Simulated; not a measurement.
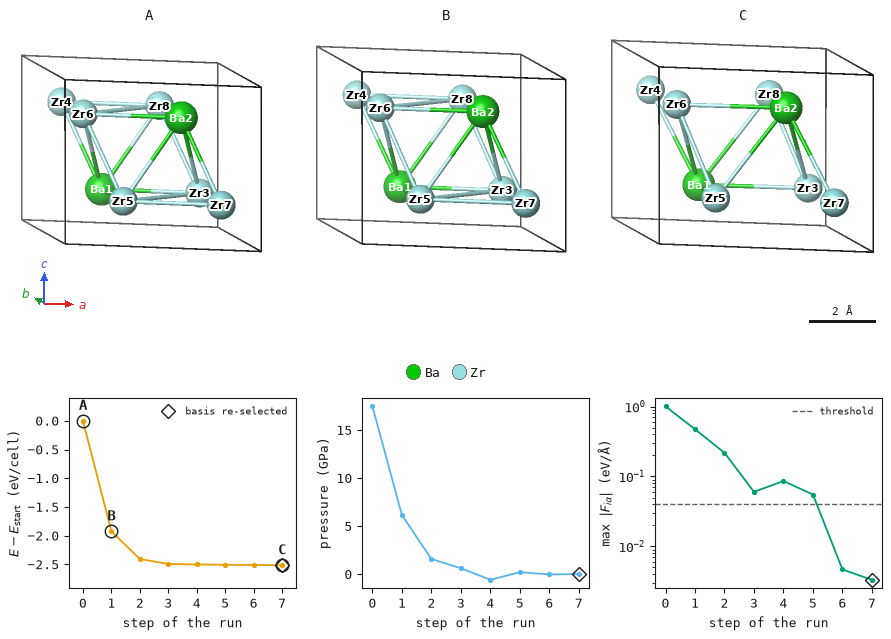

Frames of a relaxation of solid BaZr3 (built on the Ni3Sn (D0_19)_194 type) (coarse preliminary run), marked on the history of the run. Style: ball-and-stick. Shown: the cell of the calculation, slightly off an axis.

Case: Ni3Sn (D0_19) type (P6_3/mmc, No. 194).

Computed with DFT PBE, scalar-relativistic, plane waves, PAW. (plane-wave cutoff 420 eV; k-point mesh 3 × 3 × 4; occupations gaussian; smearing width 0.1 eV; no spin polarisation; cell and atoms relaxed; force threshold 0.04 eV/Å; at most 70 steps)

**What happens along the run?**

The largest moves relative to the cell, 0.22 Å, are those of Zr3, Zr4, Zr5, Zr6, Zr7 and Zr8. Zr7 goes along [1 −1 0]. Ba stays in place. The volume changes by +28.6 %, with a = b 6.318 → 6.900 Å (+9.2 %), c 5.071 → 5.466 Å (+7.8 %). Some distances before and after: Zr3–Zr5 3.152 → 3.820 Å, Ba1–Zr4 3.121 → 3.512 Å, Ba1–Zr3 3.159 → 3.457 Å, Zr3–Zr4 3.125 → 3.261 Å. The space group stays P6_3/mmc (No. 194). After 6 accepted moves (7 points after the start) the energy has fallen by 2.516 eV per cell of the calculation. Largest force component: 1 eV/Å at the start, 0.0033 eV/Å at the end. The pressure goes from 17.47 to 0.01 GPa. The SCF was repeated once at an unchanged geometry on a basis and grid sized afresh for the cell, which shifted the energy by 8.4 meV per cell of the calculation at most. From step 0 to 1: Zr atoms move most (0.07 Å), volume +13.1 %, energy −1.925 eV per cell of the calculation. From step 1 to 7: Zr atoms move most (0.15 Å), volume +13.7 %, energy −0.591 eV per cell of the calculation.

```json
{"step": "0", "E − E(0), meV/atom": "0.00", "largest force component, eV/Å": "1.0054", "pressure, GPa": "17.47", "volume, Å³/atom": "21.909", "note": ""}
{"step": "1", "E − E(0), meV/atom": "-240.64", "largest force component, eV/Å": "0.4743", "pressure, GPa": "6.15", "volume, Å³/atom": "24.785", "note": ""}
{"step": "2", "E − E(0), meV/atom": "-300.67", "largest force component, eV/Å": "0.2179", "pressure, GPa": "1.59", "volume, Å³/atom": "26.736", "note": ""}
{"step": "3", "E − E(0), meV/atom": "-311.50", "largest force component, eV/Å": "0.0602", "pressure, GPa": "0.62", "volume, Å³/atom": "27.559", "note": ""}
{"step": "4", "E − E(0), meV/atom": "-312.63", "largest force component, eV/Å": "0.0861", "pressure, GPa": "-0.58", "volume, Å³/atom": "28.418", "note": ""}
{"step": "5", "E − E(0), meV/atom": "-313.24", "largest force component, eV/Å": "0.0551", "pressure, GPa": "0.21", "volume, Å³/atom": "28.150", "note": ""}
{"step": "6", "E − E(0), meV/atom": "-313.45", "largest force component, eV/Å": "0.0047", "pressure, GPa": "-0.02", "volume, Å³/atom": "28.173", "note": ""}
{"step": "7", "E − E(0), meV/atom": "-314.50", "largest force component, eV/Å": "0.0033", "pressure, GPa": "0.01", "volume, Å³/atom": "28.173", "note": "same geometry, new basis"}
```

Timing: the PBE cell relaxation behind this (8 atoms in its input) needed 33 s of wall time on one thread of Intel Xeon Platinum 8581C (Emerald Rapids), with a peak memory of 0.59 GiB. Launch command: `dft run input.yaml --threads 1 --pin off --max-ram 2560MiB --backend cpu --events-out ev --progress --plain --runs-dir out`. The host was shared, so the time is rough. The program was a development build.
